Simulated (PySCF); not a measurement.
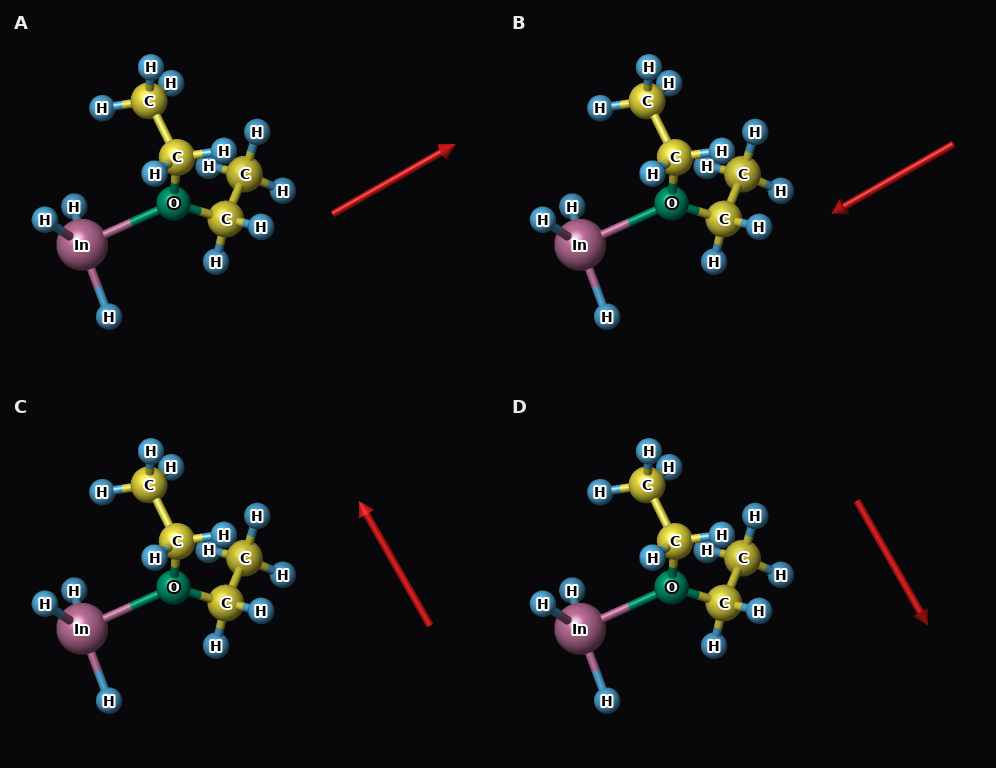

The same molecule four times, each with an arrow. Computed geometry: PBE0-D3(BJ)/def2-SVP optimisation. No frequency run is at hand to confirm it as a minimum. Level of theory: CAM-B3LYP/def2-SVPD, gas phase, core potentials on In (PySCF 2.14.0).

Question: Which arrow points along the dipole moment, from the negative to the positive end?

Answer: A. The dipole moment is 4.24 D.

Cost: a run of the TDDFT CAM-B3LYP/def2-SVPD calculation behind this (19 atoms in its input) took 67 s of wall time on one thread of Arm Neoverse V2, with a peak memory of 1.3 GiB. The host was shared with other jobs.
